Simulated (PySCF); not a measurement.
```csv
atom,x (Å),y (Å),z (Å)
C,-2.2081,-0.4635,0.2181
C,-0.7864,-0.1384,0.0514
C,-0.2497,1.0270,-0.4961
C,1.1322,1.0518,-0.5049
C,1.6927,-0.1053,0.0431
Se,3.5046,-0.4367,0.2081
S,0.4512,-1.2190,0.5648
H,-2.4152,-1.4959,-0.0653
H,-2.4963,-0.3707,1.2696
H,-2.8309,0.2121,-0.3635
H,-0.8681,1.8228,-0.8729
H,1.7261,1.8636,-0.8888
H,3.3436,-1.7473,0.8186
```

Geometry: GFN2-xTB.

Level of theory: UKS B3LYP, def2-TZVP-core on Se, pcH-1 on C H S, non-relativistic, mean-field spin-orbit, GIAO in PySCF.

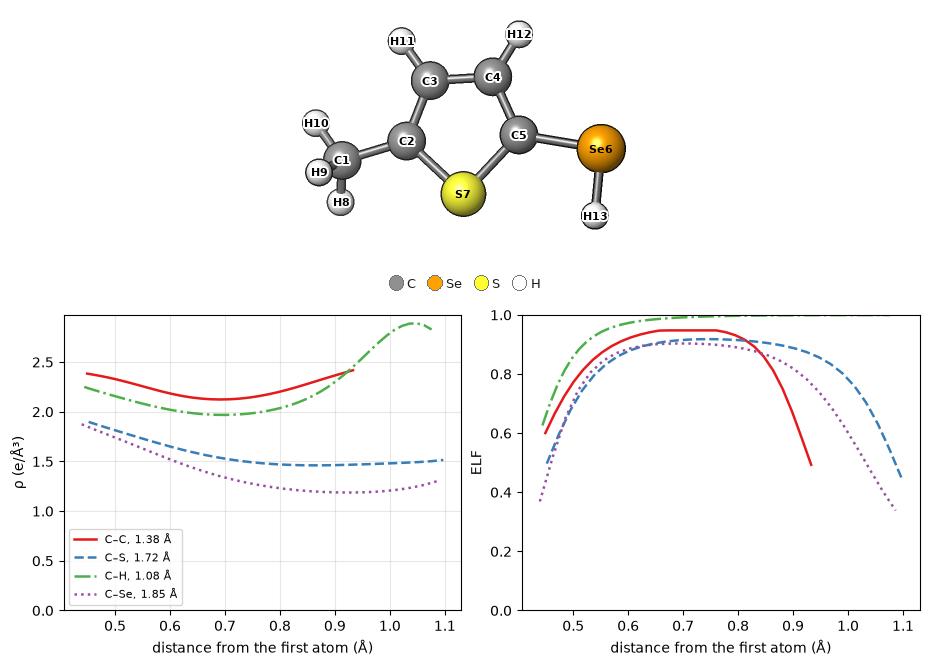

C$_{5}$H$_{6}$SSe (SMILES Cc1ccc([SeH+])s1) (charge +1, doublet). Total electron density and ELF along straight lines between neighbouring atoms. The curves leave out the atomic cores. The structure is drawn too.

> What can be read from the curves?

C–C (1.38 Å): the density is about 2.1 e/Å³ at the midpoint; the ELF peaks at about 0.95 between the atoms; localised, covalent bonding.
C–S (1.72 Å): the density is about 1.5 e/Å³ at the midpoint; the ELF peaks at about 0.90 between the atoms, as expected for localised, covalent bonding.
C–H (1.08 Å): ρ at the midpoint is about 2.1 e/Å³; the ELF climbs to about 1 towards the hydrogen, as it does in any bond to H (an ordinary covalent bond to hydrogen).
C–Se (1.85 Å): ρ at the midpoint is about 1.2 e/Å³; the ELF peaks at about 0.90 between the atoms (localised, covalent bonding).

Timing: the PySCF run behind this (13 atoms in its input) took 2.6 min (wall time) on one thread of AMD EPYC 7B13, with a peak memory of 1.4 GiB. The host was shared with other jobs.
